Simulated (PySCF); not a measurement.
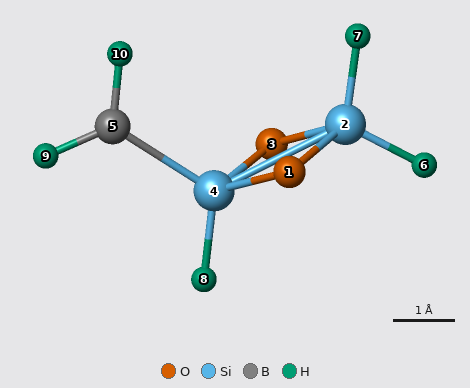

Fig. 1: The structure as given in the input (ball-and-stick view, seen at a tilt; atoms are numbered from 1 in the order of the input). Bond lengths as drawn: B–H 1.21 Å, B–Si 2.02 Å, H–Si 1.49 Å, O–Si 1.70 to 1.71 Å and Si–Si 2.41 Å.

## Core-level calculation of BSi₂H₅O₂

System: BSi₂H₅O₂.
Method: delta-SCF UKS SCAN, pcX-2 on the ionised atom, pcseg-1 elsewhere, spin-free X2C (PySCF 2.14.0).

Figures and captions count atoms from 1; the log counts them from 0 in places.

The input
```
{"job": {"kind": "xps", "holes": 5}, "charge": 0, "multiplicity": 1}
O      0.636562     0.592139     1.099952
Si     1.335386     1.151090    -0.340875
O      0.802456    -0.245225    -1.141310
Si     0.073477    -0.806377     0.297160
B     -1.943774    -0.807756     0.171411
H      2.815608     1.280209    -0.281024
H      0.718727     2.403739    -0.852267
H      0.724878    -2.048895     0.803196
H     -2.647685    -1.715715     0.542200
H     -2.474072     0.171198    -0.296989
```

The first line tells a small driver script what to run in PySCF; the rest is the geometry in Å.

Command:
```bash
OMP_NUM_THREADS=1 python <driver script> task.json out
```

What the program printed
```
ground state, core basis on atom 0 (O), 134 functions
  cycle   1  E = -758.27366078  |g| = 1.11e+00
  cycle   2  E = -755.74284705  |g| = 2.98e+00
  cycle   3  E = -758.43131374  |g| = 4.32e-01
  cycle   4  E = -758.49162363  |g| = 1.81e-01
  cycle   5  E = -758.49429735  |g| = 1.53e-01
  cycle   6  E = -758.49846068  |g| = 2.38e-02
  cycle   7  E = -758.49859097  |g| = 3.58e-03
  cycle   8  E = -758.49859405  |g| = 1.02e-03
  cycle   9  E = -758.49859567  |g| = 2.08e-04
  E(ground) = -758.56603249 Eh
hole in O 1s of atom 0
  cycle   1  E = -737.89930297  |g| = 2.23e+00
[... 8 cycles left out ...]
  E(ion) = -738.80698097 Eh   <S^2> = 0.7630   hole on atom = 1.000   binding energy = 537.671 eV
ground state, core basis on atom 1 (Si), 145 functions
[... 7 cycles left out ...]
  E(ground) = -758.59969036 Eh
hole in Si 2p of atom 1
[... 10 cycles left out ...]
  E(ion) = -754.61110449 Eh   <S^2> = 0.7516   hole on atom = 1.003   binding energy = 108.535 eV
  2p3/2 = 108.272 eV   2p1/2 = 108.899 eV
ground state, core basis on atom 2 (O), 134 functions
[... 6 cycles left out ...]
  E(ground) = -758.56603838 Eh
hole in O 1s of atom 2
[... 9 cycles left out ...]
  E(ion) = -738.80714395 Eh   <S^2> = 0.7632   hole on atom = 1.000   binding energy = 537.667 eV
ground state, core basis on atom 3 (Si), 145 functions
[... 7 cycles left out ...]
  E(ground) = -758.59811095 Eh
hole in Si 2p of atom 3
[... 10 cycles left out ...]
  E(ion) = -754.62182166 Eh   <S^2> = 0.7516   hole on atom = 1.003   binding energy = 108.200 eV
  2p3/2 = 107.931 eV   2p1/2 = 108.559 eV
ground state, core basis on atom 4 (B), 134 functions
[... 7 cycles left out ...]
  E(ground) = -758.52508406 Eh
hole in B 1s of atom 4
[... 50 cycles left out ...]
hole again with damping 0.5
[... 33 cycles left out ...]
  cycle  34  E = -751.22921938  |g| = 2.16e-02
  cycle  35  E = -751.22885650  |g| = 2.89e-02
  cycle  36  E = -751.22904501  |g| = 2.53e-02
  cycle  37  E = -751.22896119  |g| = 2.61e-02
  cycle  38  E = -751.22929119  |g| = 1.79e-02
  cycle  39  E = -751.22958713  |g| = 3.27e-03
  cycle  40  E = -751.22957075  |g| = 5.12e-03
  cycle  41  E = -751.22958435  |g| = 3.23e-03
  cycle  42  E = -751.22959395  |g| = 7.49e-04
  cycle  43  E = -751.22959370  |g| = 1.78e-04
  E(ion) = -751.30135681 Eh   <S^2> = 1.4095   hole on atom = 1.000   binding energy = 196.568 eV
```

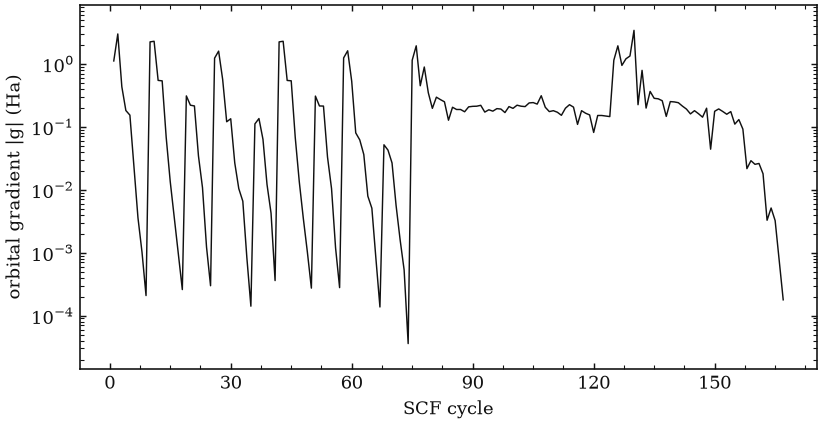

Fig. 2: Convergence of the self-consistent field: orbital gradient |g| against the SCF cycle. All cycles printed in the log are drawn one after another.

Results in brief

```csv
quantity,value
outcome,converged
hardware,"1 CPU thread, shared host"
wall time,47 s
peak memory,0.51 GiB
```

Remarks

The core-hole state is spin-contaminated.

Hardware: one thread of Intel Xeon Platinum 8488C. The machine was shared with other jobs.
